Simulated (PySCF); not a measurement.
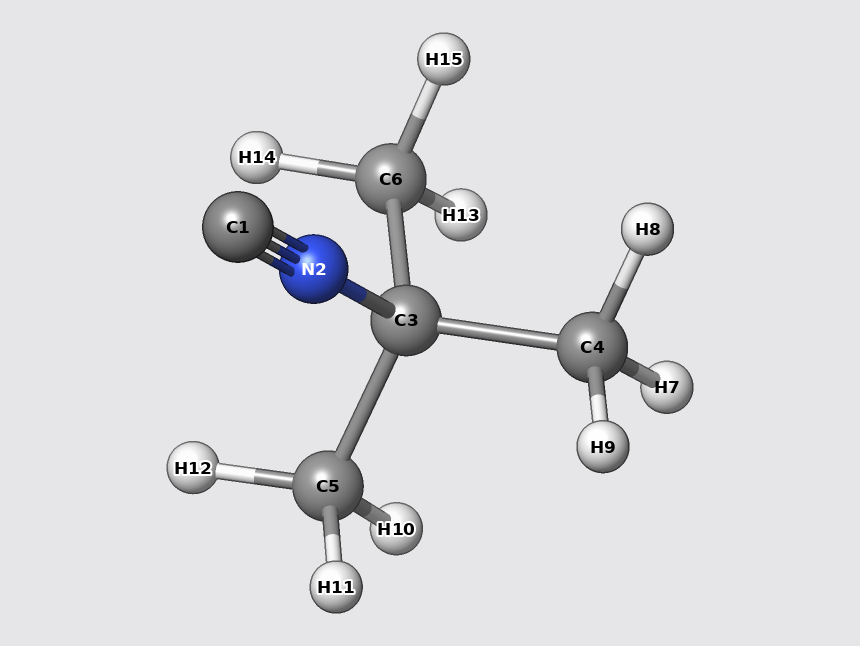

Numbered structure. Computed geometry: PBE0-D3(BJ)/def2-SVP optimisation. No frequency run is at hand to confirm it as a minimum.

Estimate the angles C1–N2–C3, N2–C3–C4, C4–C3–C5, C3–C4–H7, C3–C4–H8.

```tsv
angle	degrees
C1–N2–C3	179.9
N2–C3–C4	108.2
C4–C3–C5	110.8
C3–C4–H7	109.9
C3–C4–H8	110.7
```

Time and hardware: the PBE0-D3(BJ)/def2-SVP geometry optimisation behind this (15 atoms in its input) took 23 s (wall time) on one thread (processor not recorded).
